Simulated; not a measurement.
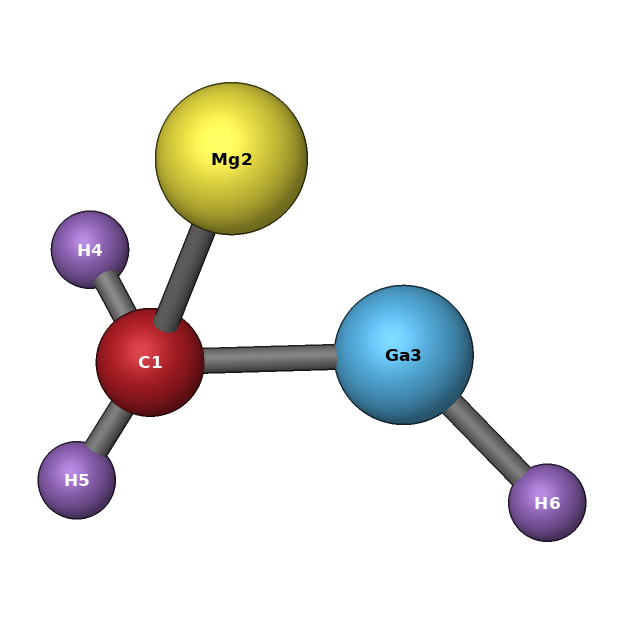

The questions are on Mulliken charges. The computed structure is the end point of a PBE0-D4/def2-TZVP optimisation. No frequency run is at hand to confirm it as a minimum. Method: RKS PBE0-D4/def2-TZVP.

Which atom carries the highest charge (most positive or least negative)?

Mg2 (0.24 e).

And the lowest?

C1 (−0.59 e).

List the Mulliken charges.

| atom | value (e) |
| --- | --- |
| C1 | −0.59 |
| Mg2 | 0.24 |
| Ga3 | 0.13 |
| H4 | 0.15 |
| H5 | 0.14 |
| H6 | −0.08 |

Mulliken values depend strongly on the basis set and can even reverse the polarity of a bond.

The PBE0-D4/def2-TZVP relaxation behind this (6 atoms in its input) took 39 s (wall time) on 2 threads of Arm Neoverse V2. The host was shared, and the program was a development build.
